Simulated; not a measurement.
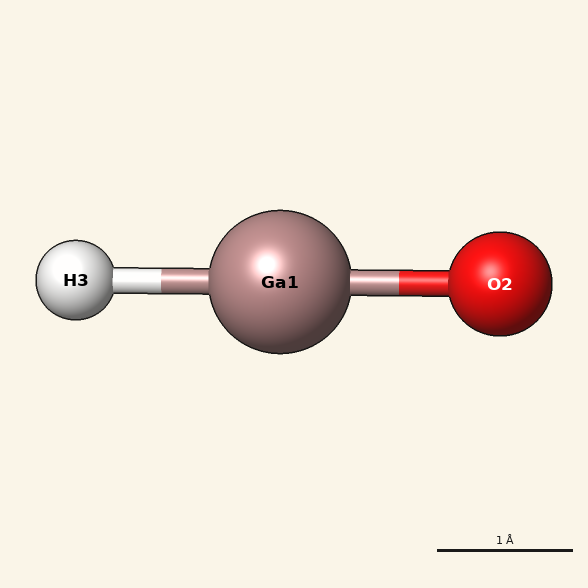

Atoms carry their numbers in the input. The geometry was computed by an optimisation with PBE0-D4/def2-TZVP.

Give the bond lengths.

| bond | length (Å) |
| --- | --- |
| Ga1–O2 | 1.639 |
| Ga1–H3 | 1.524 |

Timing: the PBE0-D4/def2-TZVP relaxation behind this (3 atoms in its input) took 4.9 s (wall time) on 2 threads (processor not recorded). The program was a development build.
